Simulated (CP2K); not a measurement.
**CH7PSeSi (SMILES C[Se][SiH2]P) at GFN1-xTB**

What is the energy difference between two shapes of CH7PSeSi at GFN1-xTB? Input form: an ASE script.

The results are computed with CP2K 2026.2.

1 further run of the same task is left out (it didn't finish).

## Step 1: The system as given

The species is CH7PSeSi (11 atoms), meant as a singlet with charge 0. SMILES: `C[Se][SiH2]P`. Geometry: a rough force-field guess. This is one conformer, not always the lowest.

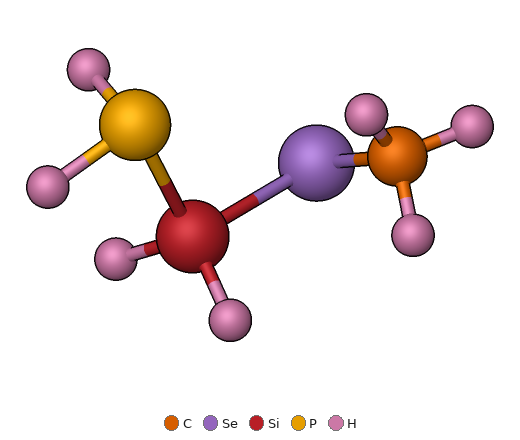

Viewed from a chosen angle; carbon orange, selenium purple, silicon red, phosphorus amber, hydrogen pink.

## Step 2: Energy and forces at GFN1-xTB

Contents of run.py:

```python
import numpy as np
from ase import Atoms
from ase.calculators.cp2k import CP2K

atoms = Atoms(['C', 'Se', 'Si', 'P', 'H', 'H', 'H', 'H', 'H', 'H', 'H'],
              positions=[(0.336200, 1.959000, 0.352100),
                         (-0.136100, 0.680700, 1.707000),
                         (-0.837800, -0.844200, 0.135400),
                         (1.009800, -1.509600, -1.033000),
                         (1.086900, 1.610600, -0.345600),
                         (-0.620200, 2.251400, -0.255900),
                         (0.672500, 2.934600, 0.834100),
                         (-1.366700, -1.985000, 0.824200),
                         (-1.795800, -0.219000, -0.703400),
                         (0.228400, -2.647500, -1.583000),
                         (1.488200, -2.288000, 0.088800)])
atoms.set_cell([11.3, 13.6, 11.3])
atoms.center()
template = """
&FORCE_EVAL
 METHOD QUICKSTEP
 &DFT
  CHARGE 0
  MULTIPLICITY 1
  &QS
   METHOD XTB
   EPS_DEFAULT 1.0E-10
   &XTB
    GFN_TYPE TBLITE
    &TBLITE
     METHOD GFN1
    &END TBLITE
    CHECK_ATOMIC_CHARGES F
   &END XTB
  &END QS
  &POISSON
   PERIODIC NONE
   POISSON_SOLVER ANALYTIC
  &END POISSON
  &SCF
   SCF_GUESS ATOMIC
   EPS_SCF 1.0E-07
   MAX_SCF 150
   ADDED_MOS 4
   &DIAGONALIZATION
    ALGORITHM STANDARD
   &END DIAGONALIZATION
   &MIXING
    METHOD DIRECT_P_MIXING
    ALPHA 0.4
   &END MIXING
  &END SCF
  &PRINT
   &MOMENTS
    PERIODIC F
    REFERENCE COM
    MAX_MOMENT 1
   &END MOMENTS
   &MO ON
    ENERGIES T
    OCCUPATION_NUMBERS T
    NDIGITS 6
    &EACH
     QS_SCF 0
    &END EACH
    ADD_LAST NUMERIC
   &END MO
   &HIRSHFELD OFF
   &END HIRSHFELD
  &END PRINT
 &END DFT
 &SUBSYS
 &END SUBSYS
&END FORCE_EVAL
"""
calc = CP2K(command="cp2k.psmp -s", label="job", inp=template, basis_set=None, basis_set_file=None, potential_file=None, pseudo_potential=None, xc=None, cutoff=None, max_scf=None, charge=None, uks=False,
            force_eval_method=None, print_level="LOW", poisson_solver=None, stress_tensor=False)
atoms.calc = calc
print("E / eV:", round(atoms.get_potential_energy(), 6))
forces = atoms.get_forces()
print(np.array2string(forces, precision=5, suppress_small=True))
print("largest force / (eV/A): %.4f" % np.linalg.norm(forces, axis=1).max())
```

Launch:

```sh
$ OMP_NUM_THREADS=1 python run.py
```

The program printed:

```text
E / eV: -374.138866
[[-1.49946  2.47688 -0.95386]
 [-0.48269 -1.04699 -0.06318]
 [ 1.95873  0.51952  0.75134]
 [-1.16847 -1.04909  0.25148]
 [ 0.10108 -0.00086  0.02514]
 [ 1.76499 -0.51427  0.91924]
 [-0.29076 -1.46201 -0.51637]
 [-0.41661 -0.13424  0.19452]
 [-0.53411  0.0977  -0.39124]
 [ 0.82476  0.79634  0.35005]
 [-0.25748  0.31703 -0.56711]]
largest force / (eV/A): 3.0485
```

job.out, cut to the lines that bear on the results:

```text
CP2K| version string:                                       CP2K version 2026.2
[...]
 GLOBAL| Method name                                                        CP2K
[...]
 GLOBAL| Run type                                                   ENERGY_FORCE
[...]
 *** WARNING in qs_kind_types.F:2330 :: Information provided in the input ***
 *** file regarding BASIS for KIND <C> will be ignored!                   ***
 *** WARNING in qs_kind_types.F:2330 :: Information provided in the input ***
 *** file regarding BASIS for KIND <Se> will be ignored!                  ***
 *** WARNING in qs_kind_types.F:2330 :: Information provided in the input ***
 *** file regarding BASIS for KIND <Si> will be ignored!                  ***
 *** WARNING in qs_kind_types.F:2330 :: Information provided in the input ***
 *** file regarding BASIS for KIND <P> will be ignored!                   ***
 *** WARNING in qs_kind_types.F:2330 :: Information provided in the input ***
[... 74 lines left out ...]
  *** SCF run converged in    12 steps ***
[...]
 ENERGY| Total FORCE_EVAL ( QS ) energy [hartree]            -13.749350918831579
[...]
```

Wall time 1.5 s (1 thread of Arm Neoverse N1, shared host); peak memory 0.14 GiB.

## Step 3: The distorted shape

Contents of job.py:

```python
import numpy as np
from ase import Atoms
from ase.calculators.cp2k import CP2K

atoms = Atoms(['C', 'Se', 'Si', 'P', 'H', 'H', 'H', 'H', 'H', 'H', 'H'],
              positions=[(0.344387, 1.963191, 0.331744),
                         (-0.128551, 0.712420, 1.690104),
                         (-0.837267, -0.858769, 0.150952),
                         (1.008845, -1.529705, -1.053407),
                         (1.092522, 1.603983, -0.349615),
                         (-0.626477, 2.233762, -0.237096),
                         (0.669121, 2.949562, 0.847040),
                         (-1.396109, -1.996226, 0.832096),
                         (-1.817379, -0.228216, -0.711662),
                         (0.209787, -2.620679, -1.583218),
                         (1.486718, -2.286665, 0.070024)])
atoms.set_cell([11.3, 13.6, 11.3])
atoms.center()
cp2k_input = """
&FORCE_EVAL
 METHOD Quickstep
 &DFT
  &QS
   METHOD XTB
   EPS_DEFAULT 1.0E-10
   &XTB
    GFN_TYPE TBLITE
    &TBLITE
     METHOD GFN1
    &END TBLITE
    CHECK_ATOMIC_CHARGES F
   &END XTB
  &END QS
  &POISSON
   PERIODIC NONE
   POISSON_SOLVER ANALYTIC
  &END POISSON
  &SCF
   SCF_GUESS ATOMIC
   EPS_SCF 1.0E-07
   MAX_SCF 150
   ADDED_MOS 4
   &DIAGONALIZATION
    ALGORITHM STANDARD
   &END DIAGONALIZATION
   &MIXING
    METHOD DIRECT_P_MIXING
    ALPHA 0.4
   &END MIXING
  &END SCF
  &PRINT
   &MOMENTS
    PERIODIC F
    REFERENCE COM
    MAX_MOMENT 1
   &END MOMENTS
   &MO ON
    ENERGIES T
    OCCUPATION_NUMBERS T
    NDIGITS 6
    &EACH
     QS_SCF 0
    &END EACH
    ADD_LAST NUMERIC
   &END MO
   &HIRSHFELD OFF
   &END HIRSHFELD
  &END PRINT
 &END DFT
 &SUBSYS
 &END SUBSYS
&END FORCE_EVAL
"""
calculator = CP2K(command="cp2k.psmp -s", label="gas", inp=cp2k_input, basis_set=None, basis_set_file=None, potential_file=None, pseudo_potential=None, xc=None, cutoff=None, max_scf=None, charge=None, uks=False,
            force_eval_method=None, print_level="LOW", poisson_solver=None, stress_tensor=False)
atoms.calc = calculator
e = atoms.get_potential_energy()
f = atoms.get_forces()
print(f"energy = {e:.6f} eV")
print("forces (eV/angstrom):")
for s, v in zip(atoms.get_chemical_symbols(), f):
    print(f"{s:2s} {v[0]:10.5f} {v[1]:10.5f} {v[2]:10.5f}")
```

Launch:

```sh
$ OMP_NUM_THREADS=1 python job.py
```

The program printed:

```text
energy = -374.127926 eV
forces (eV/angstrom):
C    -1.54706    2.90395   -0.36298
Se   -0.58774   -1.53131    0.23203
Si    1.69260    0.82524    0.32871
P    -1.23778   -0.49789    0.48211
H     0.25658    0.04385   -0.19418
H     1.74578   -0.32896    0.58510
H    -0.32662   -1.79551   -0.90510
H    -0.31609   -0.04564    0.17351
H    -0.14632   -0.13962   -0.05409
H     0.67733    0.40108    0.21744
H    -0.21069    0.16480   -0.50255
```

gas.out, cut to the lines that bear on the results:

```text
CP2K| version string:                                       CP2K version 2026.2
[...]
 GLOBAL| Method name                                                        CP2K
[...]
 GLOBAL| Run type                                                   ENERGY_FORCE
[...]
 *** WARNING in qs_kind_types.F:2330 :: Information provided in the input ***
 *** file regarding BASIS for KIND <C> will be ignored!                   ***
 *** WARNING in qs_kind_types.F:2330 :: Information provided in the input ***
 *** file regarding BASIS for KIND <Se> will be ignored!                  ***
 *** WARNING in qs_kind_types.F:2330 :: Information provided in the input ***
 *** file regarding BASIS for KIND <Si> will be ignored!                  ***
 *** WARNING in qs_kind_types.F:2330 :: Information provided in the input ***
 *** file regarding BASIS for KIND <P> will be ignored!                   ***
 *** WARNING in qs_kind_types.F:2330 :: Information provided in the input ***
[... 74 lines left out ...]
  *** SCF run converged in    12 steps ***
[...]
 ENERGY| Total FORCE_EVAL ( QS ) energy [hartree]            -13.748948894448755
[...]
```

Wall time 1.5 s (1 thread of Arm Neoverse N1, shared host); peak memory 0.14 GiB.

## Step 4: Outcome

At GFN1-xTB:

| quantity | value |
| --- | --- |
| first shape: total energy | -13.74935 Eh |
| first shape: dipole moment (from atomic charges alone) | 0.37 D |
| first shape: HOMO energy | -10.41 eV |
| first shape: LUMO energy | -5.87 eV |
| first shape: HOMO–LUMO gap | 4.54 eV |
| distorted shape: total energy | -13.74895 Eh |
| distorted shape: dipole moment (from atomic charges alone) | 0.37 D |
| distorted shape: HOMO energy | -10.39 eV |
| distorted shape: LUMO energy | -5.78 eV |
| distorted shape: HOMO–LUMO gap | 4.61 eV |
| energy change with the atoms displaced | 0.011 eV |

**Reading.** With the atoms displaced the energy rises by 0.01 eV (1.1 kJ/mol). The first shape isn't relaxed at this level, so the change isn't measured from a minimum. The dipole (first shape) comes from point charges on the atoms alone, without atomic dipoles, so it is partial. The dipole (distorted shape) comes from point charges on the atoms alone, without atomic dipoles, so it is partial.
